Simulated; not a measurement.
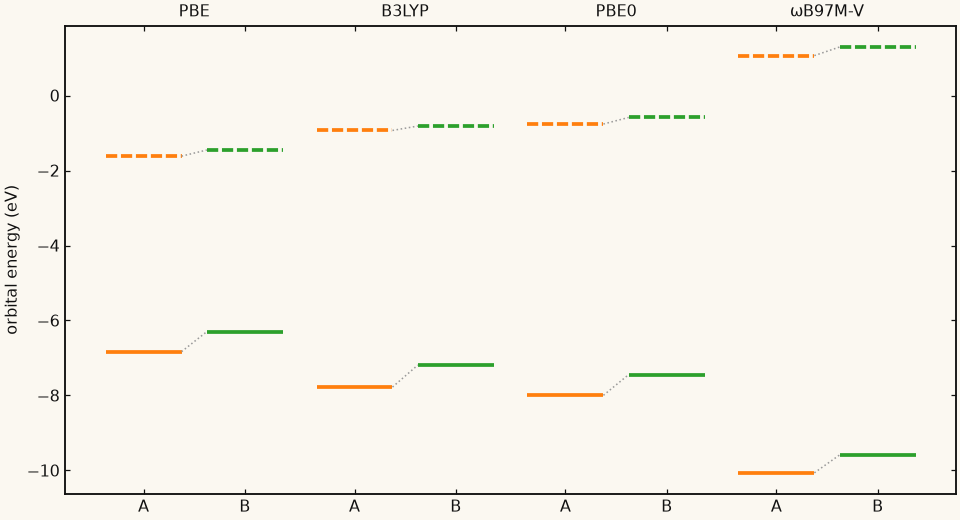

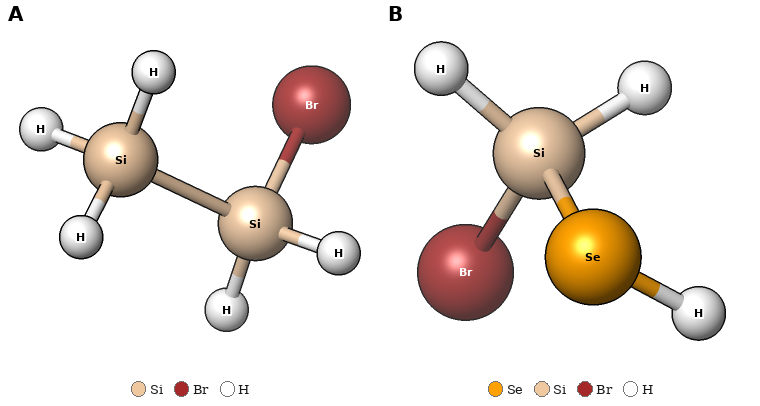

One change: A, Si₂H₅Br (SMILES [SiH3][SiH2]Br), becomes B, SiH₃SeBr (SMILES [SeH][SiH2]Br). SiH₃ on Si is replaced by SeH. HOMO (solid) and LUMO (dashed) computed in def2-TZVPP at PBE0-D4/def2-TZVP geometries, both minima by their frequencies, gas phase. Empty levels above zero depend strongly on the basis.

**What does the change do to HOMO and LUMO?**

PBE: the HOMO rises by 0.53 eV, the LUMO rises by 0.16 eV, and the separation goes from 5.21 to 4.84 eV. B3LYP: the HOMO rises by 0.59 eV, the LUMO rises by 0.12 eV, and the separation goes from 6.84 to 6.38 eV. PBE0: the HOMO rises by 0.55 eV, the LUMO rises by 0.18 eV, and the separation goes from 7.24 to 6.86 eV. ωB97M-V: the HOMO rises by 0.48 eV, the LUMO rises by 0.23 eV, and the separation goes from 11.13 to 10.88 eV.

**Do the functionals agree on the effect?**

They agree on the direction for both levels; the HOMO shift lies between 0.48 and 0.59 eV and the LUMO shift between 0.12 and 0.23 eV, while the separations themselves differ by up to 6.0 eV between functionals.
